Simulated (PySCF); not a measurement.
# NMR shielding calculation of B4N3H7

The run: NMR shielding calculation of B4N3H7, SMILES BN1BNBNB1. Method and program: GIAO OLYP/cc-pVDZ NMR shielding, non-relativistic, gas phase (PySCF 2.14.0).

The geometry comes from this level: GFN2-xTB. It belongs to a series of runs on one base structure; here: OLYP/cc-pVDZ; guess huckel. Figures and captions count atoms from 1; the log counts them from 0 in places.

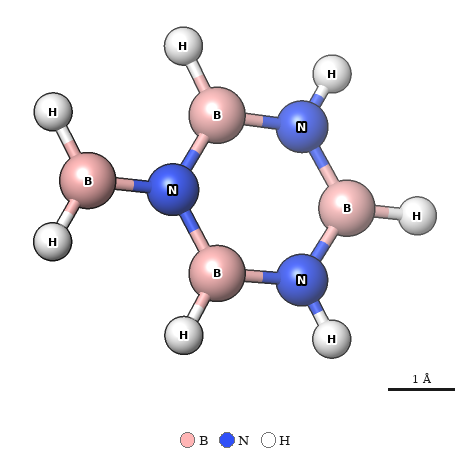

*The input geometry (ball-and-stick view, seen at a tilt).*

### Input
```
{"job": {"kind": "nmr", "xc": "OLYP", "basis": "cc-pVDZ", "pop": false, "scf": {"guess": "huckel"}}, "charge": 0, "multiplicity": 1}
B      2.265826     0.024029     0.602924
N      0.896256     0.008849     0.235590
B      0.157976    -1.232115     0.189541
N     -1.206696    -1.207648    -0.173711
B     -1.904171    -0.020287    -0.509792
N     -1.154688     1.181785    -0.460201
B      0.209124     1.235255    -0.097205
H      2.850690     1.038778     0.625099
H      2.804080    -0.978032     0.882789
H      0.677571    -2.251039     0.447817
H     -1.707500    -2.082949    -0.195912
H     -3.038238    -0.030247    -0.811457
H     -1.618317     2.047020    -0.692153
H      0.767408     2.266128    -0.065495
```

The first line tells a small driver script what to run in PySCF; the rest is the geometry in Å.

Run on 1 CPU thread, shared host.

Launched with:
```bash
OMP_NUM_THREADS=1 python <driver script> task.json out
```

### The program's output
```
final grid: 115416 points
cycle   1  E = -266.8393509670  dE = -1.307e+00  |g| = 2.046e+00  |ddm| = 1.086e+01
cycle   2  E = -266.4078077319  dE =  4.315e-01  |g| = 2.577e+00  |ddm| = 9.046e+00
cycle   3  E = -267.9523907372  dE = -1.545e+00  |g| = 4.463e-01  |ddm| = 4.375e+00
cycle   4  E = -267.9972267225  dE = -4.484e-02  |g| = 2.273e-01  |ddm| = 1.358e+00
cycle   5  E = -268.0098628284  dE = -1.264e-02  |g| = 5.687e-02  |ddm| = 3.568e-01
cycle   6  E = -268.0105423678  dE = -6.795e-04  |g| = 2.284e-02  |ddm| = 1.038e-01
cycle   7  E = -268.0106540514  dE = -1.117e-04  |g| = 4.418e-03  |ddm| = 3.221e-02
cycle   8  E = -268.0106590143  dE = -4.963e-06  |g| = 1.611e-03  |ddm| = 1.185e-02
cycle   9  E = -268.0106598542  dE = -8.398e-07  |g| = 1.435e-04  |ddm| = 3.715e-03
cycle  10  E = -268.0106598608  dE = -6.597e-09  |g| = 5.416e-05  |ddm| = 4.141e-04
cycle  11  E = -268.0106598616  dE = -8.474e-10  |g| = 1.445e-05  |ddm| = 1.409e-04
converged SCF energy = -268.0106598616

GIAO shielding tensors (ppm)
atom      isotropic    diamagn.    paramagn.     s11        s22        s33       span
  0 B       57.432     202.858    -145.426     18.171     39.025    115.099     96.927
  1 N       81.955     286.113    -204.159    -30.461    -16.616    292.940    323.401
  2 B       78.861     212.020    -133.159     55.684     68.922    111.978     56.294
  3 N      132.304     300.452    -168.148     -5.245    160.911    241.245    246.491
  4 B       85.636     213.496    -127.860     60.786     73.474    122.647     61.861
  5 N      132.196     300.436    -168.240     -5.468    160.916    241.140    246.608
  6 B       78.863     212.034    -133.171     55.706     68.933    111.950     56.244
  7 H       25.537      32.044      -6.507     23.199     26.244     27.168      3.969
  8 H       25.538      32.043      -6.505     23.202     26.248     27.165      3.963
  9 H       26.455      32.628      -6.174     24.212     26.720     28.432      4.220
 10 H       25.466      29.044      -3.578     22.101     26.082     28.215      6.113
 11 H       26.836      30.620      -3.784     24.722     27.483     28.303      3.581
 12 H       25.467      29.050      -3.583     22.101     26.091     28.210      6.109
 13 H       26.452      32.629      -6.177     24.209     26.716     28.433      4.224
```

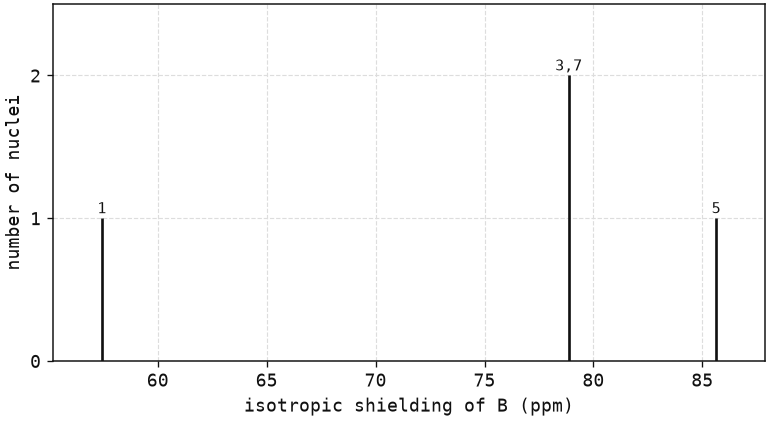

*Isotropic shieldings of the boron nuclei in this fixed geometry, labelled by atom number; shielding grows to the right, so chemical shift grows to the left.*

The least shielded is B1 (57.4 ppm), the most shielded B5 (85.6 ppm).

### Key numbers

- outcome: converged
- total energy: −268.010660 hartree
- HOMO: −6.92 eV
- LUMO: −1.57 eV
- dipole moment: 2.19 D
- isotropic shielding, B: 57.4 to 85.6 ppm
- isotropic shielding, N: 82.0 to 132.3 ppm
- isotropic shielding, H: 25.5 to 26.8 ppm
- wall time: 18 s
- peak memory: 0.61 GiB

### Notes

Settings chosen away from the usual ones: OLYP/cc-pVDZ; guess huckel.

Hardware: one thread of Arm Neoverse V2. The machine was shared with other jobs.
